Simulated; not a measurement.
# Squeezing and shearing wurtzite SiC, size series (200 atoms), part 2 of 3

How stiff is wurtzite SiC, size series (200 atoms), and how do its levels respond to strain?

Kohn-Sham DFT, PBE, PAW (set soft_1), plane waves.

The cell: 100 Si and 100 C. The Brillouin zone is sampled at Γ only.

So far. Step 2 (Single point at the start): The r.m.s. force at the start is 2.5 eV/Å. Step 3 (Cell and atoms relaxed): The relaxation converged after 5 steps, with a largest force component of 2.1e-4 eV/Å.

## (4) Single point at the relaxed geometry

The electronic structure is read at the final geometry, in a run of its own.

Contents of input.yaml:

```yaml
crystal:
  lattice:
    - [15.45972, 0.0, 0.0]
    - [-7.72986, 13.3885, 0.0]
    - [0.0, 0.0, 10.15427]
  atoms:
    - { symbol: Si, position: [0.99961, 0.9999, 0.00081] }
    - { symbol: C, position: [0.06628, 0.13323, 0.06267] }
    - { symbol: Si, position: [0.06628, 0.13323, 0.25081] }
    - { symbol: C, position: [0.99961, 0.9999, 0.31267] }
    - { symbol: Si, position: [0.99961, 0.9999, 0.50081] }
    - { symbol: C, position: [0.06628, 0.13323, 0.56267] }
    [... 188 atom lines left out ...]
    - { symbol: Si, position: [0.86628, 0.93323, 0.25081] }
    - { symbol: C, position: [0.79961, 0.7999, 0.31267] }
    - { symbol: Si, position: [0.79961, 0.7999, 0.50081] }
    - { symbol: C, position: [0.86628, 0.93323, 0.56267] }
    - { symbol: Si, position: [0.86628, 0.93323, 0.75081] }
    - { symbol: C, position: [0.79961, 0.7999, 0.81267] }
kpoints:
  mp_grid: { grid: [1, 1, 1] }
hamiltonian:
  xc: pbe
  pseudopotentials: { kind: paw, paw: { folder: soft_1 } }
scf:
  occupations: { method: fixed }
output:
  forces: true
  stress: true
  populations: true
  dos:
    method: { smearing: { sigma: 0.08 } }
    de: 0.1
    projected: { site_lists: { C: [C], Si: [Si] } }
  eigenvalues: true
  write_density: true
  write_potential: true
  volumetric_format: npy
  elf: true
```

Started as:

```
$ dft run input.yaml --threads 4 --pin off --max-ram 8192MiB --backend cpu --events-out ev --progress --plain --runs-dir out
```

Numbers of over 12 decimals in the logs are rounded to 6 here.

What it wrote:

```text
Warning: the atoms were moved onto the symmetric positions of the space group found under crystal.symmetry.tolerance 1.0e-5 (fractional; no operation is sought that the atoms, as they stand in a round, miss by more than twice it, and no atom is moved by as much as it), and the run uses the moved positions. [...]
[...]
Crystal: 200 atoms, lattice volume = 2101.756 Å³
Basis set: ecut = 420 eV, 41001 PW (Γ), exchange–correlation on 216×216×144 points (8 copies of the dense FFT grid, shifted against one another)
Bands: 600, of which v1, the nominal top of the filled ones, is band 400 counted from 1 (399 counted from 0)
Symmetry: 600 space group operations
[...]
k-points: 1
[...]
SCF iter   1: F=—  HF=-88861.525444 eV  |F-HF|=—  |Δ(HF+E_count)|=         —  Δρ=1.36e-1  dr2=4.79e2  ethr=3.10e-3  ⟨swp⟩=5.0  Hψ=2204  notcnv=0  defer=188
[...]
SCF iter   8: F=-88714.204667 eV  HF=-88714.204667 eV  |F-HF|=8.40e-9  |Δ(HF+E_count)|=   1.49e-6  Δρ=8.81e-7  dr2=1.05e-8  ethr=1.25e-11  ⟨swp⟩=20.0  Hψ=5989  notcnv=0
SCF 1 converged in 8 iterations: F = -88714.204667 eV  dr2 = 1.05e-8
[...]
SCF converged after 8 iterations
Free energy (F): -88714.204667 eV
[...]
Internal energy: -88714.204667 eV  (E = F + TS)
E sigma→0 (E₀):  -88714.204667 eV
Fermi energy:    9.435609 eV
[...]
--- Forces (eV/Å), atoms counted from 1 ---
  atom   1  Si     0.00000000     0.00000000    -0.00064248
  atom   2  C     -0.00000000     0.00000000     0.00063755
  atom   3  Si     0.00000000    -0.00000000    -0.00064248
  atom   4  C      0.00000000     0.00000000     0.00063755
  atom   5  Si    -0.00000000     0.00000000    -0.00064248
  atom   6  C      0.00000000     0.00000000     0.00063755
  atom   7  Si     0.00000000    -0.00000000    -0.00064248
  atom   8  C      0.00000000    -0.00000000     0.00063755
  atom   9  Si     0.00000000     0.00000000    -0.00064248
  atom  10  C      0.00000000     0.00000000     0.00063755
  atom  11  Si    -0.00000000    -0.00000000    -0.00064248
  atom  12  C     -0.00000000    -0.00000000     0.00063755
  atom  13  Si     0.00000000    -0.00000000    -0.00064248
  atom  14  C      0.00000000     0.00000000     0.00063755
[...]
atom 199  Si    -0.00000000     0.00000000    -0.00064248
  atom 200  C     -0.00000000     0.00000000     0.00063755
  max |Σ_I F_I| component: 4.93e-4 eV/Å
--- Stress (GPa, compression-positive) ---
       -0.003743       0.000000       0.000000
        0.000000      -0.003743       0.000000
       -0.000000       0.000000       0.001328
  P = ⅓ Tr σ = -0.0021 GPa (-0.021 kbar)
--- Band table (eV) ---
[...]
--- Löwdin populations: 200 sites ---
  site symbol       q [e]
     0     Si      2.9851
     1      C      4.9375
     2     Si      2.9851
[...]
199      C      4.9375
  spilling = 0.009667 (of n_electrons = 800.000000)
```

The job ended after 47 s (4 threads of AMD EPYC 9B14 (Zen 4), shared host; peak memory 3.3 GiB).

The program notes that positions were snapped to a detected symmetry.

Numbers from this run:

```
free energy                                      : -88714.2047 eV
free energy per atom                             : -443.5710 eV/atom
SCF cycles                                       : 8
pressure                                         : -0.002053 GPa
r.m.s. force component                           : 0.00037 eV/Å
longest force                                    : 0.00064 eV/Å
Fermi energy                                     : 9.436 eV
gap (highest filled to lowest empty level) : 2.921 eV
spilling of the projection                       : 0.009667
```

Löwdin charges by element (they lack the spilled electrons, 0.039 e an atom on average):

| element | coordination | atoms | mean charge (e) | spread | least | most |
| --- | --- | --- | --- | --- | --- | --- |
| C | all | 100 | -0.938 | 0 | -0.938 | -0.938 |
| Si | all | 100 | 1.01 | 0 | 1.01 | 1.01 |

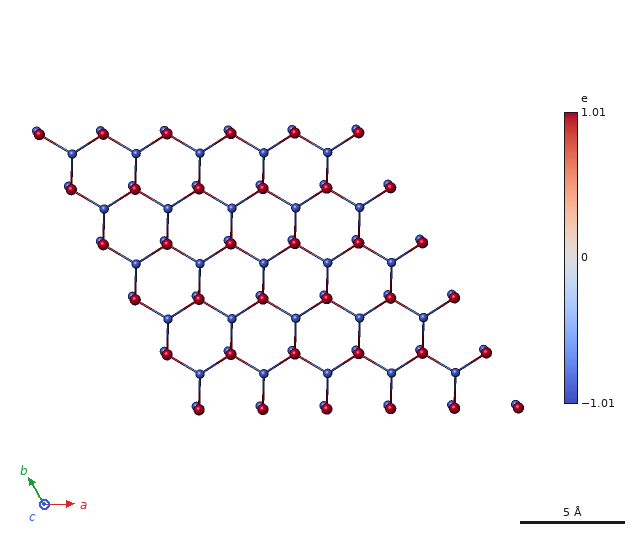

Atoms coloured by Löwdin charge. Drawn is a slice 4 Å thick, seen along the normal of the ab plane.

Density of states as counts of states in windows of 1 eV (from the Fermi level), total and the larger projections:

| from (eV) | to (eV) | total | C p | Si p | Si s | C s |
| --- | --- | --- | --- | --- | --- | --- |
| -14 | -13 | 36.9 | 2.7 | 9.9 | 11.2 | 12.7 |
| -13 | -12 | 36.2 | 2.8 | 10.5 | 8.8 | 14.0 |
| -12 | -11 | 60.7 | 2.9 | 17.6 | 11.1 | 28.8 |
| -11 | -10 | 48.2 | 1.2 | 17.3 | 2.5 | 26.9 |
| -10 | -9 | 0.0 | 0.0 | 0.0 | 0.0 | 0.0 |
| -9 | -8 | 9.0 | 4.2 | 2.7 | 1.9 | 0.2 |
| -8 | -7 | 89.0 | 42.9 | 13.6 | 27.4 | 4.8 |
| -7 | -6 | 35.0 | 16.9 | 6.0 | 6.7 | 5.1 |
| -6 | -5 | 50.2 | 26.2 | 15.5 | 5.6 | 2.6 |
| -5 | -4 | 86.7 | 47.5 | 25.5 | 4.8 | 8.1 |
| -4 | -3 | 61.1 | 37.1 | 19.5 | 2.9 | 1.1 |
| -3 | -2 | 151.5 | 102.0 | 38.8 | 4.8 | 4.0 |
| -2 | -1 | 79.0 | 58.7 | 18.4 | 0.5 | 0.2 |
| -1 | 0 | 36.6 | 31.2 | 4.3 | 0.2 | 0.0 |
| 0 | 1 | 1.9 | 1.8 | 0.1 | 0.0 | 0.0 |
| 1 | 2 | 0.0 | 0.0 | 0.0 | 0.0 | 0.0 |
| 2 | 3 | 20.1 | 3.1 | 8.9 | 1.9 | 1.7 |
| 3 | 4 | 27.9 | 1.3 | 13.3 | 2.5 | 6.8 |
| 4 | 5 | 103.6 | 16.4 | 45.4 | 9.8 | 13.8 |

The curve was stored every 0.100 eV, coarse against its broadening of 0.08 eV, so these counts are rough.

With fixed occupations the program's Fermi level is the highest filled level; weight inside the gap is the broadening of levels at its edges.

Between -16 and -14 eV lie 18 more states.

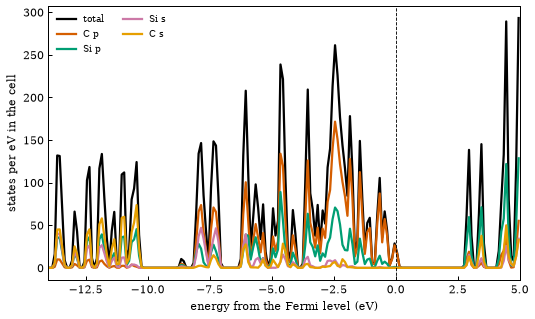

Total and projected density of states, with the broadening of the input.

The levels nearest the highest filled one (over half full), pooled over k-points and spins:

| level less the highest filled one (eV) | occupation |
| --- | --- |
| -0.411 | 2 |
| -0.411 | 2 |
| -0.411 | 2 |
| -0.0963 | 2 |
| 0 | 2 |
| 0 | 2 |
| 2.92 | 0 |
| 2.92 | 0 |
| 2.92 | 0 |
| 2.92 | 0 |
| 2.92 | 0 |
| 2.92 | 0 |

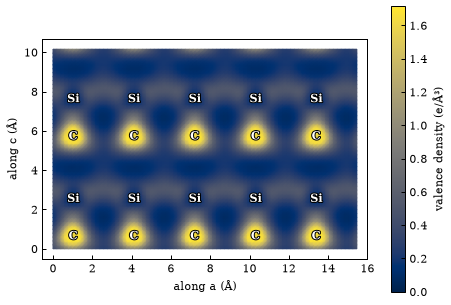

Valence density in the ac plane at fractional y = 0.133, with atoms of C and Si within 0.2 Å of it. It is the smooth field of the valence electrons, not physical close to the nuclei.

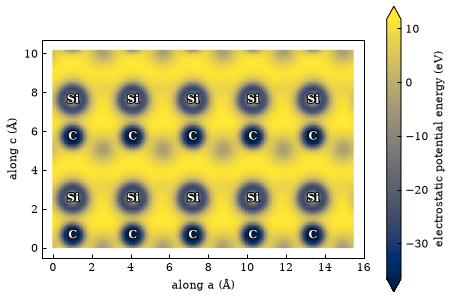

Electrostatic potential energy in the ac plane at fractional y = 0.133, with atoms of C and Si within 0.2 Å of it. With pseudopotentials it is smooth inside the atoms' cores, unlike the true potential.

Filled and empty levels are parted by 2.92 eV at Γ alone; the mesh holds the band edges only if they fold onto it, so the gap at this level can be narrower or closed, while semilocal functionals tend to narrow gaps against experiment. Mean Löwdin charges: C -0.94, Si +1.01 e (they miss 0.97 % of the electrons, so they add up to more than the cell's charge). The largest share in the top eV of filled states is C p (88 % of the projected weight), and in the lowest eV of empty states Si p (56 % of the projected weight).

## (5) Volume -3 %

The relaxed cell is scaled evenly and the atoms are relaxed again; the stress at the end gives one point of P(V).

input.yaml, the sections that differ from step 4:

```yaml
crystal:
  lattice:
    - [15.30355, 0.0, 0.0]
    - [-7.65178, 13.25325, 0.0]
    - [0.0, 0.0, 10.05169]
  atoms:
    [... the 200 atom lines of step 4 ...]
output:
  forces: true
  eigenvalues: true
  stress: true
relax:
  f_tol: 0.05
  max_steps: 70
# kpoints, hamiltonian, scf: as in step 4
```

What it wrote:

```text
[...]
Warning: output.stress: scf.convergence.dr2_threshold = 1e-7 eV (the SCF's general default) is looser than the 1.08e-8 eV advised for a printed stress (1e-10 eV for each atom of the cell: 200, of which 108 are counted). What an SCF threshold leaves in a stress goes as its square root, and in the free energy as the threshold itself, and one threshold admits the most on a small cell: [...]
[...]
Crystal: 200 atoms, lattice volume = 2038.702 Å³
Basis set: ecut = 420 eV, 39945 PW (Γ), exchange–correlation on 216×216×144 points (8 copies of the dense FFT grid, shifted against one another)
Bands: 600, of which v1, the nominal top of the filled ones, is band 400 counted from 1 (399 counted from 0)
Symmetry: 600 space group operations
[...]
k-points: 1
[...]
SCF iter   1: F=—  HF=-88868.736916 eV  |F-HF|=—  |Δ(HF+E_count)|=         —  Δρ=1.42e-1  dr2=4.98e2  ethr=3.10e-3  ⟨swp⟩=5.0  Hψ=2207  notcnv=0  defer=188
[...]
SCF iter   7: F=-88712.886457 eV  HF=-88712.886456 eV  |F-HF|=8.35e-7  |Δ(HF+E_count)|=   3.81e-5  Δρ=6.71e-6  dr2=6.89e-7  ethr=3.71e-9  ⟨swp⟩=16.0  Hψ=4087  notcnv=0
SCF 1 converged in 7 iterations: F = -88712.886457 eV  dr2 = 6.89e-7
[...]
relax step   1: F+E_penalty+E_count = -88712.88645701 eV  Δ(F+E_penalty+E_count) = +0.000e0 eV  max|allowed force component| = 7.124e-3 eV/Å  Δτ_max = 0.0000 Å  (7 SCF iters, dr2 threshold 6.25e-5 eV, accepted)
[...]
SCF iter   3: F=-88712.886457 eV  HF=-88712.886457 eV  |F-HF|=3.13e-8  |Δ(HF+E_count)|=   3.68e-7  Δρ=1.62e-6  dr2=4.17e-8  ethr=1.25e-11  ⟨swp⟩=4.0  Hψ=2071  notcnv=0
SCF 2 converged in 3 iterations: F = -88712.886457 eV  dr2 = 4.17e-8
relax step   2: F+E_penalty+E_count = -88712.88645712 eV  Δ(F+E_penalty+E_count) = -1.152e-7 eV  max|allowed force component| = 7.126e-3 eV/Å  Δτ_max = 0.0000 Å  (3 SCF iters, accepted)
SCF converged after 3 iterations
Free energy (F): -88712.886457 eV
[...]
Internal energy: -88712.886457 eV  (E = F + TS)
E sigma→0 (E₀):  -88712.886457 eV
Fermi energy:    9.824088 eV
[...]
--- Forces (eV/Å), atoms counted from 1 ---
  atom   1  Si     0.00000000    -0.00000000    -0.00712884
  atom   2  C     -0.00000000     0.00000000     0.00712345
  atom   3  Si    -0.00000000     0.00000000    -0.00712884
  atom   4  C      0.00000000    -0.00000000     0.00712345
  atom   5  Si     0.00000000    -0.00000000    -0.00712884
  atom   6  C     -0.00000000     0.00000000     0.00712345
  atom   7  Si    -0.00000000     0.00000000    -0.00712884
  atom   8  C      0.00000000    -0.00000000     0.00712345
  atom   9  Si     0.00000000    -0.00000000    -0.00712884
  atom  10  C     -0.00000000     0.00000000     0.00712345
  atom  11  Si    -0.00000000    -0.00000000    -0.00712884
  atom  12  C      0.00000000     0.00000000     0.00712345
  atom  13  Si     0.00000000    -0.00000000    -0.00712884
  atom  14  C     -0.00000000    -0.00000000     0.00712345
[...]
atom 199  Si    -0.00000000    -0.00000000    -0.00712884
  atom 200  C      0.00000000    -0.00000000     0.00712345
  max |Σ_I F_I| component: 5.40e-4 eV/Å
--- Stress (GPa, compression-positive) ---
        6.966870      -0.000000       0.000000
       -0.000000       6.966870      -0.000000
        0.000000      -0.000000       6.782923
  P = ⅓ Tr σ = 6.9056 GPa (69.056 kbar)
--- Band table (eV) ---
[...]
--- Relaxed structure (2 steps of the walk, 2 accepted, 0 SCFs on fresh bases) ---
  F+E_penalty+E_count = -88712.88645712 eV   max|allowed force component| = 7.126e-3 eV/Å
  atoms:
    - { symbol: Si, position: [0.999612, 0.999898, 0.00081] }
    - { symbol: C, position: [0.066278, 0.133232, 0.06267] }
    - { symbol: Si, position: [0.066278, 0.133232, 0.25081] }
    - { symbol: C, position: [0.999612, 0.999898, 0.31267] }
[...]
- { symbol: C, position: [0.799612, 0.799898, 0.81267] }
```

Elapsed: 51 s, on 4 threads; peak memory 3.2 GiB; 3.1 min of CPU time.

The program notes that the SCF threshold is loose for the stress.

The relaxation converged after 2 steps, 0 eV below its start, with a largest force component of 0.0071 eV/Å.

Volume -3 %: the energy stands 1.32 eV above that of the reference, at a pressure of 6.91 GPa.

## (6) Volume +3 %

The relaxed cell is scaled to another volume.

input.yaml, the sections that differ from step 5:

```yaml
crystal:
  lattice:
    - [15.6128, 0.0, 0.0]
    - [-7.8064, 13.52107, 0.0]
    - [0.0, 0.0, 10.25481]
  atoms:
    [... the 200 atom lines of step 4 ...]
# kpoints, hamiltonian, scf, output, relax: as in step 5
```

What it wrote:

```text
[...]
Crystal: 200 atoms, lattice volume = 2164.808 Å³
Basis set: ecut = 420 eV, 42197 PW (Γ), exchange–correlation on 216×216×144 points (8 copies of the dense FFT grid, shifted against one another)
Bands: 600, of which v1, the nominal top of the filled ones, is band 400 counted from 1 (399 counted from 0)
Symmetry: 600 space group operations
[...]
k-points: 1
[...]
SCF iter   1: F=—  HF=-88852.388416 eV  |F-HF|=—  |Δ(HF+E_count)|=         —  Δρ=1.30e-1  dr2=4.61e2  ethr=3.10e-3  ⟨swp⟩=5.0  Hψ=2204  notcnv=0  defer=188
[...]
SCF iter   6: F=—  HF=-88712.998923 eV  |F-HF|=—  |Δ(HF+E_count)|=   8.34e-4  Δρ=8.70e-5  dr2=1.63e-4  ethr=1.20e-6  ⟨swp⟩=2.0  Hψ=875  notcnv=0  defer=188
SCF iter   7: F=-88712.998952 eV  HF=-88712.998951 eV  |F-HF|=1.50e-6  |Δ(HF+E_count)|=   2.80e-5  Δρ=8.69e-6  dr2=1.29e-6  ethr=7.81e-9  ⟨swp⟩=13.0  Hψ=4278  notcnv=0
SCF 1 converged in 7 iterations: F = -88712.998952 eV  dr2 = 1.29e-6
[...]
relax step   1: F+E_penalty+E_count = -88712.99895214 eV  Δ(F+E_penalty+E_count) = +0.000e0 eV  max|allowed force component| = 5.541e-3 eV/Å  Δτ_max = 0.0000 Å  (7 SCF iters, dr2 threshold 6.25e-5 eV, accepted)
[...]
SCF iter   3: F=-88712.998952 eV  HF=-88712.998952 eV  |F-HF|=5.95e-8  |Δ(HF+E_count)|=   7.54e-7  Δρ=1.75e-6  dr2=4.95e-8  ethr=1.25e-11  ⟨swp⟩=3.0  Hψ=2237  notcnv=0
SCF 2 converged in 3 iterations: F = -88712.998952 eV  dr2 = 4.95e-8
relax step   2: F+E_penalty+E_count = -88712.99895250 eV  Δ(F+E_penalty+E_count) = -3.554e-7 eV  max|allowed force component| = 5.530e-3 eV/Å  Δτ_max = 0.0000 Å  (3 SCF iters, accepted)
SCF converged after 3 iterations
Free energy (F): -88712.998952 eV
[...]
Internal energy: -88712.998952 eV  (E = F + TS)
E sigma→0 (E₀):  -88712.998952 eV
Fermi energy:    9.066792 eV
[...]
Σ components = -88712.998952   (vs F -88712.998952, Δ=0.00e0)
--- Forces (eV/Å), atoms counted from 1 ---
  atom   1  Si     0.00000000     0.00000000     0.00552743
  atom   2  C      0.00000000    -0.00000000    -0.00553313
  atom   3  Si    -0.00000000     0.00000000     0.00552743
  atom   4  C     -0.00000000    -0.00000000    -0.00553313
[...]
atom 200  C     -0.00000000    -0.00000000    -0.00553313
  max |Σ_I F_I| component: 5.70e-4 eV/Å
--- Stress (GPa, compression-positive) ---
       -6.017160       0.000000       0.000000
       -0.000000      -6.017160      -0.000000
       -0.000000      -0.000000      -5.853852
  P = ⅓ Tr σ = -5.9627 GPa (-59.627 kbar)
--- Band table (eV) ---
[...]
--- Relaxed structure (2 steps of the walk, 2 accepted, 0 SCFs on fresh bases) ---
  F+E_penalty+E_count = -88712.99895250 eV   max|allowed force component| = 5.530e-3 eV/Å
  atoms:
    - { symbol: Si, position: [0.999612, 0.999898, 0.00081] }
    - { symbol: C, position: [0.066278, 0.133232, 0.062670] }
    - { symbol: Si, position: [0.066278, 0.133232, 0.250810] }
    - { symbol: C, position: [0.999612, 0.999898, 0.31267] }
[...]
- { symbol: C, position: [0.799612, 0.799898, 0.81267] }
```

The job ended after 53 s (4 threads; peak memory 3.3 GiB; 3.3 min of CPU time).

The relaxation converged after 2 steps, 0 eV below its start, with a largest force component of 0.0055 eV/Å.

Volume +3 %: the energy stands 1.21 eV above that of the reference, at a pressure of -5.96 GPa.

## (7) Volume -6 %

The relaxed cell is scaled to another volume.

Input and log are left out; they have the form of those shown for this kind of step.

It took 50 s on 4 threads of AMD EPYC 9B14 (Zen 4), shared host; peak memory 3.1 GiB; 3 min of CPU time.

The relaxation converged after 2 steps, 1.0e-6 eV below its start, with a largest force component of 0.014 eV/Å.

Volume -6 %: the energy stands 5.58 eV above that of the reference, at a pressure of 14.9 GPa.

## (8) Volume +6 %

The relaxed cell is scaled to another volume.

Input and log are left out; they have the form of those shown for this kind of step.

Run time: 53 s. Hardware: 4 threads of AMD EPYC 9B14 (Zen 4), shared host; peak memory 3.4 GiB; 3.3 min of CPU time.

The relaxation converged after 2 steps, 3.0e-6 eV below its start, with a largest force component of 0.011 eV/Å.

Volume +6 %: the energy stands 4.58 eV above that of the reference, at a pressure of -11.1 GPa.

## (9) Volume -10 %

The relaxed cell is scaled to another volume.

Input and log are left out; they have the form of those shown for this kind of step.

It took 47 s on 4 threads of AMD EPYC 9B14 (Zen 4), shared host; peak memory 3 GiB; 2.9 min of CPU time.

The relaxation converged after 2 steps, 7.0e-6 eV below its start, with a largest force component of 0.025 eV/Å.

Volume -10 %: the energy stands 16.6 eV above that of the reference, at a pressure of 27.6 GPa.

(Part 2 of 3 ends here.)

[Logs are printed without paths, hosts, clocks, repeated set-up lines and the standing remarks that a program may print on its own settings, such as how far it seeks lower states.]

[Hosts, paths, dates, database ids (printed as entryN), source tags and the programs' standing remarks are cut or masked in the printed files.]
